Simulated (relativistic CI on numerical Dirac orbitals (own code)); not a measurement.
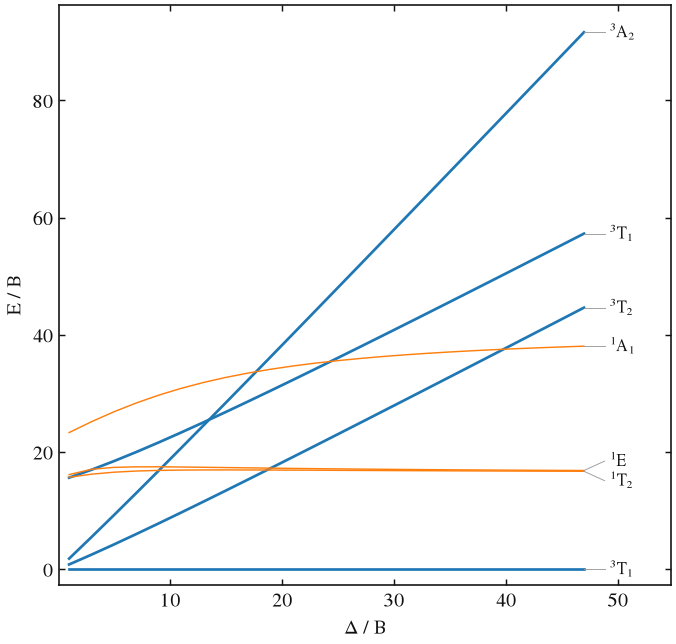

Energies of the terms of d² in an octahedral field as Δ is swept, with B = 830 cm⁻¹, C = 4,290 cm⁻¹. Parametric ligand-field model of a d shell (Racah B and C, crystal field, no spin-orbit coupling), computed by exact diagonalisation. Parity subscripts are left off.

Question: What does the diagram show?

Answer: The ground term is ³T₁ over the whole range. At Δ/B = 17.0 the lowest spin-allowed transitions from ³T₁ go to ³T₂ at 12,700 cm⁻¹ (787 nm), ³T₁ at 23,800 cm⁻¹ (421 nm) and ³A₂ at 26,800 cm⁻¹ (373 nm).
